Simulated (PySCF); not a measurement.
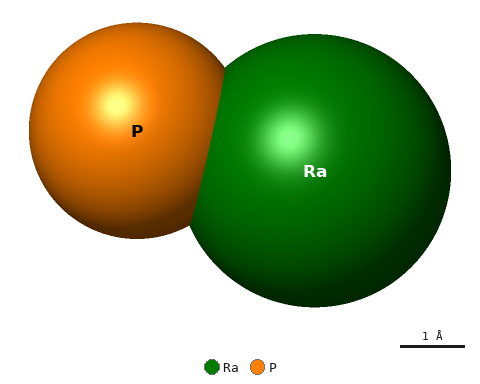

A diatomic species, drawn at its HF/cc-pVTZ-DK/X2C (ROHF) bond length. The species is neutral and a spin doublet. Singly occupied orbitals: π↑. Program: PySCF 2.14.0; spin-free X2C-1e, Gaussian nucleus.

Give the equilibrium distance, the harmonic wavenumber and the dissociation energy to ground-configuration atoms with B3LYP/cc-pVTZ-DK/X2C (UKS); CCSD(T)/cc-pVTZ-DK/X2C (ROHF); CCSD/cc-pVTZ-DK/X2C (ROHF); HF/cc-pVTZ-DK/X2C (ROHF); PBE0/cc-pVTZ-DK/X2C (UKS); PBEsol/cc-pVTZ-DK/X2C (UKS); PW91/cc-pVTZ-DK/X2C (UKS); SCS-MP2/cc-pVTZ-DK/X2C (ROHF); TPSS/cc-pVTZ-DK/X2C (UKS); r2SCAN/cc-pVTZ-DK/X2C (UKS).

The species is RaP.

```json
{"level": "B3LYP/cc-pVTZ-DK/X2C (UKS)", "r_e (Å)": "2.877", "ω_e (cm⁻¹)": "248", "D_e (eV)": "1.26"}
{"level": "CCSD(T)/cc-pVTZ-DK/X2C (ROHF)", "r_e (Å)": "2.893", "ω_e (cm⁻¹)": "248", "D_e (eV)": "0.99"}
{"level": "CCSD/cc-pVTZ-DK/X2C (ROHF)", "r_e (Å)": "2.875", "ω_e (cm⁻¹)": "243", "D_e (eV)": "0.71"}
{"level": "HF/cc-pVTZ-DK/X2C (ROHF)", "r_e (Å)": "2.878", "ω_e (cm⁻¹)": "270", "D_e (eV)": "−0.79"}
{"level": "PBE0/cc-pVTZ-DK/X2C (UKS)", "r_e (Å)": "2.834", "ω_e (cm⁻¹)": "260", "D_e (eV)": "1.38"}
{"level": "PBEsol/cc-pVTZ-DK/X2C (UKS)", "r_e (Å)": "2.814", "ω_e (cm⁻¹)": "273", "D_e (eV)": "1.82"}
{"level": "PW91/cc-pVTZ-DK/X2C (UKS)", "r_e (Å)": "2.838", "ω_e (cm⁻¹)": "266", "D_e (eV)": "1.69"}
{"level": "SCS-MP2/cc-pVTZ-DK/X2C (ROHF)", "r_e (Å)": "2.879", "ω_e (cm⁻¹)": "241", "D_e (eV)": "0.86"}
{"level": "TPSS/cc-pVTZ-DK/X2C (UKS)", "r_e (Å)": "2.835", "ω_e (cm⁻¹)": "270", "D_e (eV)": "1.77"}
{"level": "r2SCAN/cc-pVTZ-DK/X2C (UKS)", "r_e (Å)": "2.827", "ω_e (cm⁻¹)": "264", "D_e (eV)": "1.70"}
```

The run warned: large T1 diagnostic. The determinant isn't a pure spin state (⟨S²⟩ up to 0.94).
